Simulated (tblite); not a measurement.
**Geometry relaxation of C5H9AlO2S (part 1 of 3)**

The run: geometry relaxation of C5H9AlO2S. Method and program: GFN2-xTB geometry optimisation, gas phase (tblite 0.8.0).

It belongs to a series of runs on one base structure; here: H on C replaced by SCH3.

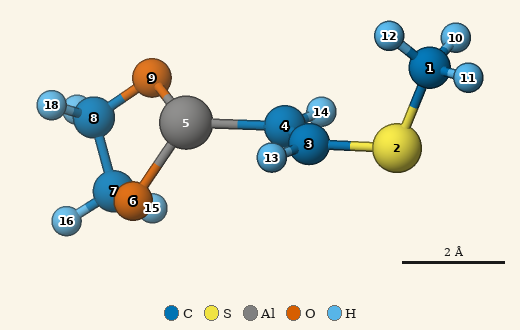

The input geometry (ball-and-stick view, seen at a tilt; atoms are numbered from 1 in the order of the input). Sticks mark near contacts.

## Key numbers

```tsv
quantity	value
outcome	converged
total energy	−755.9603 eV
hardware	1 CPU thread, shared host
wall time	1.3 s
peak memory	0.18 GiB
```

## The input
```
{"job": {"kind": "relax", "xc": "GFN2-xTB", "basis": "xTB"}, "charge": 0, "multiplicity": 1}
C      4.494100     0.019300     0.503800
S      3.380100     0.554900    -0.816000
C      1.770300    -0.173100    -0.670500
C      0.774400     0.372700     0.040900
Al    -1.011200    -0.475400     0.171000
O     -2.216000    -0.499100    -1.261900
C     -3.239100     0.258600    -0.648700
C     -3.401300    -0.270900     0.757400
O     -2.225300     0.005100     1.461800
H      4.561000     0.770000     1.345800
H      5.509300    -0.077900     0.088300
H      4.185000    -0.948700     0.927800
H      1.535000    -1.085500    -1.187800
H      0.982900     1.295300     0.586400
H     -3.069500     1.339300    -0.705300
H     -4.164800    -0.014900    -1.192300
H     -4.222900     0.295800     1.235300
H     -3.650800    -1.359500     0.727700
```

The first line tells a small driver script what to run in tblite; the rest is the geometry in Å.

Command:
```bash
OMP_NUM_THREADS=1 python <driver script> task.json out
```

## Log
```
step      E/eV     max force
  0    -754.41129    2.514
  1    -754.76697    1.745
  2    -754.98890    1.354
  3    -755.05552    1.202
  4    -755.12960    0.533
  5    -755.16404    0.592
  6    -755.19918    0.457
  7    -755.22923    0.424
  8    -755.25485    0.465
  9    -755.27746    0.422
 10    -755.29563    0.335
 11    -755.31172    0.376
 12    -755.33056    0.327
 13    -755.35226    0.447
 14    -755.37289    0.376
 15    -755.38817    0.292
 16    -755.39816    0.271
 17    -755.40682    0.242
 18    -755.41628    0.245
 19    -755.42434    0.237
 20    -755.43081    0.232
 21    -755.43720    0.208
 22    -755.44385    0.264
 23    -755.45045    0.207
 24    -755.45619    0.162
 25    -755.46101    0.158
 26    -755.46652    0.237
 27    -755.47348    0.247
 28    -755.47945    0.158
 29    -755.48263    0.184
 30    -755.48339    0.270
 31    -755.48791    0.197
 32    -755.49170    0.144
 33    -755.49784    0.247
 34    -755.50372    0.259
 35    -755.51250    0.319
 36    -755.52220    0.259
 37    -755.49939    0.857
 38    -755.53302    0.182
 39    -755.53879    0.167
 40    -755.53818    0.726
 41    -755.55534    0.150
 42    -755.56049    0.157
 43    -755.56708    0.394
 44    -755.57340    0.175
 45    -755.57968    0.161
 46    -755.59341    0.191
 47    -755.60029    0.210
 48    -755.60663    0.220
 49    -755.61795    0.236
 50    -755.62891    0.270
 51    -755.64201    0.350
 52    -755.65530    0.310
 53    -755.65918    0.469
 54    -755.67858    0.353
 55    -755.69019    0.331
 56    -755.70453    0.265
 57    -755.72170    0.338
 58    -755.73522    0.320
 59    -755.74708    0.299
 60    -755.75957    0.272
 61    -755.77045    0.255
 62    -755.78599    0.267
 63    -755.79148    0.212
 64    -755.79779    0.187
 65    -755.80206    0.183
 66    -755.80788    0.188
 67    -755.81814    0.276
 68    -755.82809    0.311
 69    -755.84143    0.327
 70    -755.85551    0.295
 71    -755.86925    0.305
 72    -755.85892    0.752
 73    -755.88332    0.190
 74    -755.88728    0.148
 75    -755.89476    0.175
 76    -755.89806    0.158
 77    -755.90373    0.145
 78    -755.90617    0.155
 79    -755.90937    0.141
 80    -755.91204    0.130
 81    -755.91484    0.136
 82    -755.91779    0.133
 83    -755.92199    0.148
 84    -755.92706    0.184
 85    -755.93102    0.162
 86    -755.93285    0.153
 87    -755.93396    0.074
 88    -755.93485    0.088
 89    -755.93646    0.084
 90    -755.93820    0.099
 91    -755.94008    0.097
 92    -755.94162    0.084
 93    -755.94292    0.057
 94    -755.94377    0.077
 95    -755.94450    0.064
 96    -755.94533    0.096
 97    -755.94644    0.070
 98    -755.94774    0.071
 99    -755.94891    0.076
100    -755.94989    0.088
101    -755.95096    0.098
102    -755.95216    0.075
103    -755.95302    0.047
104    -755.95348    0.060
105    -755.95381    0.049
106    -755.95414    0.042
107    -755.95444    0.039
108    -755.95469    0.042
109    -755.95496    0.043
110    -755.95522    0.035
111    -755.95546    0.033
112    -755.95567    0.036
113    -755.95588    0.035
114    -755.95611    0.031
115    -755.95629    0.022
116    -755.95639    0.015
117    -755.95643    0.013
118    -755.95645    0.013
119    -755.95649    0.013
120    -755.95653    0.012
121    -755.95658    0.016
122    -755.95666    0.020
123    -755.95678    0.027
124    -755.95697    0.030
125    -755.95720    0.040
126    -755.95749    0.046
127    -755.95787    0.046
128    -755.95840    0.064
129    -755.95901    0.071
130    -755.95953    0.053
131    -755.95988    0.038
132    -755.96006    0.022
133    -755.96015    0.038
134    -755.96023    0.027
135    -755.96027    0.009
```

## Trajectory as extended XYZ (Å, eV, eV/Å), 27 of the 136 frames kept, from step=0 to step=135
```
18
Properties=species:S:1:pos:R:3:forces:R:3 step=0 energy=-754.41129
C     4.4941    0.0193    0.5038    0.3970  -0.1300   1.5030
S     3.3801    0.5549   -0.8160    0.3410   0.5920  -0.8540
C     1.7703   -0.1731   -0.6705   -1.0330  -0.0770   1.1180
C     0.7744    0.3727    0.0409    0.7740  -0.1320   0.0340
Al   -1.0112   -0.4754    0.1710   -2.0470   1.3620  -0.5230
O    -2.2160   -0.4991   -1.2619    1.7590   0.3310   1.7300
C    -3.2391    0.2586   -0.6487   -0.9330  -1.3570  -1.3400
C    -3.4013   -0.2709    0.7574   -0.8620   0.8110   0.7600
O    -2.2253    0.0051    1.4618    1.6030  -1.2740  -0.9980
H     4.5610    0.7700    1.3458   -0.3220  -0.6440  -0.9160
H     5.5093   -0.0779    0.0883   -0.5620   0.0330  -0.0630
H     4.1850   -0.9487    0.9278    0.0550   0.3880  -0.2680
H     1.5350   -1.0855   -1.1878    0.5040  -0.2540  -0.4050
H     0.9829    1.2953    0.5864   -0.0830  -0.1540  -0.0500
H    -3.0695    1.3393   -0.7053    0.0850  -0.2580   0.2160
H    -4.1648   -0.0149   -1.1923    0.1010   0.4180  -0.0740
H    -4.2229    0.2958    1.2353    0.1010  -0.3080   0.1150
H    -3.6508   -1.3595    0.7277    0.1220   0.6550   0.0170
18
Properties=species:S:1:pos:R:3:forces:R:3 step=5 energy=-755.16404
C     4.4863    0.0115    0.5201   -0.0600   0.0320   0.2220
S     3.3919    0.5688   -0.8468   -0.1720  -0.0450  -0.0190
C     1.7563   -0.1978   -0.6170    0.2880  -0.1310  -0.1400
C     0.7744    0.3556    0.0737    0.4860   0.2880   0.1760
Al   -1.0404   -0.3242    0.1329   -0.1590   0.1770   0.0520
O    -2.1239   -0.4673   -1.1770   -0.1080   0.1140  -0.2300
C    -3.2687    0.2042   -0.6764   -0.1890  -0.1490  -0.2300
C    -3.4244   -0.2408    0.7716   -0.2270  -0.0680   0.2010
O    -2.1682   -0.0999    1.3994    0.0250  -0.0030   0.0760
H     4.5246    0.7611    1.3188   -0.1820  -0.1740  -0.2410
H     5.4778   -0.0794    0.0803   -0.1100  -0.0170  -0.0140
H     4.1705   -0.9496    0.9187   -0.0810   0.0950  -0.1210
H     1.6013   -1.0929   -1.2119    0.2250   0.0730   0.1140
H     0.9807    1.2901    0.5938    0.0590  -0.1080   0.0510
H    -3.0789    1.2758   -0.6945   -0.1080   0.2140  -0.0200
H    -4.1801   -0.0126   -1.2538    0.3310  -0.1610  -0.0800
H    -4.2257    0.3051    1.2866    0.3090   0.0790   0.0840
H    -3.6622   -1.3013    0.7452   -0.3260  -0.2160   0.1190
18
Properties=species:S:1:pos:R:3:forces:R:3 step=10 energy=-755.29563
C     4.4537    0.0025    0.5100   -0.0660   0.0460  -0.0800
S     3.3988    0.5785   -0.8688    0.1420   0.1020  -0.1110
C     1.8117   -0.2065   -0.6030   -0.1200   0.1020  -0.0310
C     0.8473    0.3578    0.1094   -0.2030   0.0210   0.0340
Al   -1.0361   -0.2148    0.1183    0.2790  -0.1850   0.0180
O    -2.1106   -0.4120   -1.2031    0.1360   0.1830   0.1100
C    -3.2878    0.1866   -0.6892   -0.0240  -0.0190   0.0270
C    -3.4486   -0.2693    0.7846    0.0340   0.0830  -0.0830
O    -2.1768   -0.1473    1.3893    0.0150  -0.1170  -0.0920
H     4.4537    0.7527    1.2913   -0.0280   0.0180   0.1050
H     5.4416   -0.0857    0.0761    0.1350  -0.0330   0.0640
H     4.1237   -0.9540    0.8912   -0.1180  -0.0710  -0.0520
H     1.6861   -1.1038   -1.1956   -0.0370   0.0060   0.1400
H     1.0369    1.2951    0.6341    0.2410  -0.1470  -0.0680
H    -3.1436    1.2772   -0.6958   -0.2600  -0.0820   0.0350
H    -4.1323   -0.0799   -1.3275   -0.0800  -0.0980   0.0860
H    -4.1580    0.3500    1.3426   -0.0470  -0.0020  -0.1490
H    -3.7685   -1.3208    0.8001    0.0010   0.1940   0.0490
18
Properties=species:S:1:pos:R:3:forces:R:3 step=16 energy=-755.39816
C     4.4162    0.0024    0.4863   -0.0090  -0.0210  -0.0350
S     3.4279    0.6143   -0.9252    0.1040   0.0290   0.0130
C     1.8467   -0.1716   -0.6194    0.0040  -0.1010   0.0820
C     0.9086    0.3654    0.1458    0.0460  -0.0720   0.0000
Al   -0.9733   -0.2136    0.1324   -0.1150   0.0380   0.0060
O    -2.0541   -0.2597   -1.1973    0.0050   0.1130   0.0180
C    -3.3077    0.1651   -0.7039    0.0490   0.0800   0.0780
C    -3.4507   -0.2709    0.7810    0.0760  -0.0310   0.0230
O    -2.1643   -0.2439    1.3558   -0.0240  -0.0550   0.1430
H     4.3730    0.7279    1.2914    0.0060   0.0080   0.0520
H     5.4353   -0.1042    0.1254   -0.0340   0.0150   0.0540
H     4.0305   -0.9554    0.8164   -0.0150  -0.0290  -0.0430
H     1.7403   -1.1124   -1.1287   -0.0970  -0.1050  -0.2300
H     1.1882    1.2756    0.6608   -0.1120   0.2270   0.0440
H    -3.3321    1.2598   -0.6977   -0.0540   0.0320  -0.1720
H    -4.1108   -0.2085   -1.3446    0.0330  -0.1450   0.0850
H    -4.1123    0.4133    1.3211    0.0600   0.0880  -0.0270
H    -3.8704   -1.2773    0.8641    0.0770  -0.0710  -0.0920
18
Properties=species:S:1:pos:R:3:forces:R:3 step=21 energy=-755.43720
C     4.3994    0.0002    0.4824    0.0250  -0.0350   0.0790
S     3.4453    0.6204   -0.9427   -0.1440  -0.1410   0.0530
C     1.8608   -0.1879   -0.6146   -0.0020   0.1150  -0.1020
C     0.9404    0.3639    0.1656   -0.0410  -0.0010  -0.0850
Al   -0.9584   -0.1947    0.1554   -0.0030   0.0560   0.0870
O    -2.0265   -0.1582   -1.1829    0.0250   0.0420   0.0290
C    -3.3090    0.1692   -0.7003    0.0280  -0.0180  -0.0720
C    -3.4352   -0.2681    0.7889    0.0080   0.0230   0.0040
O    -2.1564   -0.3022    1.3760    0.0520   0.0880  -0.0730
H     4.3417    0.7108    1.3041   -0.0490  -0.0610  -0.0270
H     5.4313   -0.1085    0.1625   -0.0250   0.0070  -0.0120
H     3.9910   -0.9628    0.7718    0.0560   0.0130   0.0350
H     1.7321   -1.1176   -1.1604   -0.0090   0.1800   0.0730
H     1.2025    1.3017    0.6612   -0.0370  -0.1410  -0.0830
H    -3.4295    1.2567   -0.7529   -0.0560  -0.0250  -0.0300
H    -4.0842   -0.3041   -1.3138    0.1240  -0.0550   0.0100
H    -4.0752    0.4539    1.3074    0.0710  -0.0860   0.1240
H    -3.8788   -1.2665    0.8560   -0.0240   0.0380  -0.0090
18
Properties=species:S:1:pos:R:3:forces:R:3 step=26 energy=-755.46652
C     4.3781   -0.0167    0.4891   -0.0520  -0.0120  -0.0140
S     3.4476    0.6003   -0.9524    0.1810   0.1270  -0.0850
C     1.8657   -0.1681   -0.6361   -0.1110  -0.0620  -0.0230
C     0.9528    0.3635    0.1610   -0.0630   0.1300   0.0110
Al   -0.9427   -0.1433    0.1864    0.0640  -0.0400  -0.1150
O    -1.9883   -0.0346   -1.1599   -0.0550   0.0520   0.0060
C    -3.3034    0.1668   -0.7096   -0.0310  -0.0310   0.0640
C    -3.4179   -0.2605    0.7946   -0.0120   0.0270   0.0150
O    -2.1402   -0.3364    1.3770   -0.0280   0.0050   0.0430
H     4.2832    0.6810    1.3138   -0.0150   0.0140   0.0560
H     5.4157   -0.1097    0.1901    0.0180   0.0140  -0.0040
H     3.9684   -0.9830    0.7505    0.0500  -0.1260   0.0990
H     1.7282   -1.0870   -1.1794   -0.0700  -0.1110  -0.1130
H     1.2189    1.2954    0.6513    0.0380   0.0630   0.0690
H    -3.5506    1.2309   -0.8133   -0.0170  -0.1060   0.0300
H    -4.0072   -0.4236   -1.3057    0.0980   0.0140  -0.0800
H    -4.0113    0.4709    1.3489   -0.0580   0.0170  -0.0060
H    -3.9056   -1.2395    0.8575    0.0620   0.0250   0.0470
18
Properties=species:S:1:pos:R:3:forces:R:3 step=31 energy=-755.48791
C     4.3490   -0.0400    0.4973    0.0310  -0.0170   0.0300
S     3.4705    0.5937   -0.9728   -0.0950  -0.1580   0.0680
C     1.8551   -0.1505   -0.6736    0.0790   0.0290   0.0240
C     0.9681    0.3938    0.1473    0.0580  -0.0200  -0.0390
Al   -0.9240   -0.1093    0.1920   -0.0440   0.0760   0.0160
O    -1.9697    0.1026   -1.1353   -0.0250  -0.0210   0.0170
C    -3.3043    0.1537   -0.7095    0.0020   0.0040   0.0030
C    -3.4035   -0.2468    0.8088   -0.0050  -0.0610  -0.0020
O    -2.1222   -0.3662    1.3777    0.0250   0.0140  -0.0950
H     4.2203    0.6463    1.3304   -0.0150  -0.0260  -0.0220
H     5.3977   -0.1063    0.2232   -0.0210   0.0160   0.0440
H     3.9648   -1.0241    0.7512    0.0220   0.0400  -0.0420
H     1.7034   -1.0727   -1.2199   -0.0560   0.1370  -0.0330
H     1.2533    1.3080    0.6620    0.0530   0.0140  -0.0250
H    -3.6786    1.1713   -0.8575   -0.0230  -0.0050   0.0480
H    -3.9019   -0.5340   -1.3180    0.0110   0.0180   0.0360
H    -3.9694    0.4950    1.3820    0.0090   0.0410  -0.1280
H    -3.9174   -1.2081    0.8783   -0.0050  -0.0800   0.0990
18
Properties=species:S:1:pos:R:3:forces:R:3 step=36 energy=-755.52220
C     4.3153   -0.0867    0.5308    0.0220   0.0050   0.0150
S     3.4985    0.5014   -0.9845    0.1520  -0.0070  -0.1640
C     1.8494   -0.1219   -0.7166   -0.1300   0.0210  -0.0890
C     0.9980    0.4588    0.1159   -0.0390   0.0460   0.1120
Al   -0.9039    0.0077    0.1889   -0.0090   0.1190   0.0070
O    -1.9807    0.3069   -1.0870    0.0510   0.1030  -0.1930
C    -3.3113    0.1219   -0.7041    0.0190  -0.1140  -0.0070
C    -3.3845   -0.2560    0.8213    0.0560   0.0030  -0.0390
O    -2.0868   -0.4006    1.3378    0.0150  -0.0140   0.2400
H     4.1103    0.5825    1.3592   -0.0460   0.0040   0.0460
H     5.3732   -0.0865    0.3009    0.1140   0.0110   0.0590
H     3.9846   -1.0952    0.7495   -0.0330  -0.0360   0.0260
H     1.6065   -0.9737   -1.3362   -0.0270   0.0280   0.0110
H     1.3403    1.3350    0.6634    0.0660  -0.0690   0.0190
H    -3.8747    1.0416   -0.8859    0.0110   0.0020  -0.0030
H    -3.7198   -0.6786   -1.3190   -0.2240  -0.1290  -0.0200
H    -3.9033    0.5492    1.3514    0.0420  -0.0710   0.0960
H    -3.9201   -1.1995    0.9780   -0.0400   0.0990  -0.1160
18
Properties=species:S:1:pos:R:3:forces:R:3 step=42 energy=-755.56049
C     4.2977   -0.1248    0.5605   -0.0230   0.0020  -0.0450
S     3.5310    0.4057   -1.0077   -0.0310  -0.0650  -0.0690
C     1.8229   -0.0818   -0.7691    0.0150   0.0070  -0.0160
C     1.0084    0.5102    0.0952    0.0180   0.0560  -0.0160
Al   -0.9113    0.1308    0.1880    0.0180   0.0420  -0.0350
O    -2.0086    0.4635   -1.0722   -0.0240  -0.0990   0.0060
C    -3.3078    0.0828   -0.7087   -0.0100   0.0100   0.1000
C    -3.3543   -0.2579    0.8254    0.0150   0.0040   0.0760
O    -2.0511   -0.4125    1.3365    0.0520   0.0420  -0.0920
H     4.0191    0.5283    1.3822   -0.0340   0.0060  -0.0470
H     5.3658   -0.0660    0.3730   -0.0160   0.0050   0.0930
H     4.0106   -1.1516    0.7645   -0.0040   0.0110   0.0230
H     1.5187   -0.8801   -1.4315    0.0000   0.0470   0.0080
H     1.4077    1.3419    0.6684    0.0720  -0.0510   0.1300
H    -3.9939    0.9099   -0.9092   -0.0310   0.0060  -0.0630
H    -3.6018   -0.7835   -1.3092   -0.0380  -0.0230   0.0710
H    -3.8428    0.5658    1.3550    0.0050   0.0200   0.0240
H    -3.9191   -1.1745    1.0226    0.0150  -0.0210  -0.1480
18
Properties=species:S:1:pos:R:3:forces:R:3 step=47 energy=-755.60029
C     4.2711   -0.1716    0.5862   -0.0420  -0.0190   0.0660
S     3.5493    0.2259   -1.0469    0.0190  -0.0690   0.0240
C     1.7919   -0.0210   -0.8330    0.0340  -0.0100   0.0560
C     1.0298    0.6082    0.0580    0.0810   0.0230   0.1160
Al   -0.9103    0.3013    0.1557    0.0450  -0.1280  -0.0800
O    -2.0752    0.5705   -1.0613    0.1140   0.0790  -0.1140
C    -3.3155    0.0377   -0.6881   -0.0270   0.0010  -0.1710
C    -3.3124   -0.2576    0.8433   -0.0230   0.0650  -0.0980
O    -1.9860   -0.3838    1.2968   -0.0340   0.0070   0.0780
H     3.8971    0.4693    1.3777   -0.1280   0.0690  -0.0850
H     5.3455   -0.0319    0.4945   -0.0880   0.0270  -0.1190
H     4.0619   -1.2131    0.8095   -0.0440  -0.0120   0.0230
H     1.3927   -0.7171   -1.5579    0.0300   0.1070  -0.0350
H     1.5186    1.3141    0.7302   -0.0490  -0.1040   0.0200
H    -4.1122    0.7452   -0.9363    0.0020   0.0630   0.0180
H    -3.4845   -0.8835   -1.2572   -0.0040  -0.0240   0.0870
H    -3.7838    0.5838    1.3602   -0.0380  -0.0500   0.0720
H    -3.8867   -1.1701    1.0324    0.1530  -0.0250   0.1410
18
Properties=species:S:1:pos:R:3:forces:R:3 step=52 energy=-755.65530
C     4.2183   -0.2108    0.6148   -0.0280   0.0730  -0.1420
S     3.5478    0.0081   -1.0701   -0.1630  -0.0490   0.0340
C     1.7856    0.0354   -0.8580   -0.0390  -0.0130  -0.1530
C     1.0618    0.6740    0.0635   -0.0020  -0.2130   0.1020
Al   -0.8906    0.3702    0.0752    0.0010   0.0390   0.0520
O    -2.0996    0.6048   -1.1188    0.0310  -0.0290   0.0420
C    -3.3123    0.0266   -0.7004    0.1320  -0.0390   0.2720
C    -3.2756   -0.2330    0.8408    0.2300  -0.0920   0.1870
O    -1.9348   -0.2990    1.2642    0.1760   0.1240  -0.0470
H     3.7341    0.4703    1.3081    0.0280  -0.1100  -0.0100
H     5.2777    0.0166    0.5359   -0.0390   0.0310   0.0510
H     4.0902   -1.2546    0.8935   -0.0830   0.1310   0.1070
H     1.3128   -0.5053   -1.6694    0.0590   0.1090  -0.0080
H     1.5849    1.2213    0.8471   -0.1160  -0.0710  -0.0110
H    -4.1565    0.6646   -0.9663    0.0240   0.0980  -0.0360
H    -3.4197   -0.9494   -1.1703   -0.0910  -0.0690  -0.2870
H    -3.7711    0.5561    1.4148   -0.0860   0.0650  -0.1860
H    -3.7617   -1.1894    1.0591   -0.0320   0.0150   0.0320
18
Properties=species:S:1:pos:R:3:forces:R:3 step=57 energy=-755.72170
C     4.1786   -0.2147    0.6089   -0.0580  -0.0160   0.1380
S     3.5066   -0.1643   -1.0776   -0.1260   0.0510  -0.0670
C     1.7696    0.0630   -0.8821    0.0010  -0.0160  -0.0280
C     1.0668    0.6364    0.1000    0.2100   0.1250  -0.0770
Al   -0.8687    0.4237    0.0222   -0.0130   0.0120   0.0940
O    -2.0930    0.5689   -1.1584    0.1200  -0.0330  -0.0050
C    -3.2908    0.0038   -0.6824   -0.0400  -0.0570  -0.2450
C    -3.2106   -0.2350    0.8645   -0.1580   0.0320  -0.1070
O    -1.8656   -0.1959    1.2571   -0.2310   0.0250   0.2450
H     3.6415    0.4759    1.2498    0.0350   0.0330  -0.0230
H     5.2262    0.0633    0.5453   -0.0380   0.0170  -0.0040
H     4.0870   -1.2315    0.9876   -0.0140   0.0770  -0.0080
H     1.2754   -0.3308   -1.7607    0.0280   0.0050   0.0150
H     1.5736    1.1209    0.9375   -0.0800  -0.3080  -0.0700
H    -4.1179    0.6639   -0.9627   -0.0230   0.0240   0.1870
H    -3.4396   -0.9606   -1.1813   -0.0150   0.0020   0.0050
H    -3.7950    0.5323    1.3959    0.2340  -0.0410  -0.0700
H    -3.6530   -1.2131    1.1002    0.1680   0.0670   0.0200
```

Hardware used: one thread of Arm Neoverse V1. The machine was shared with other jobs.
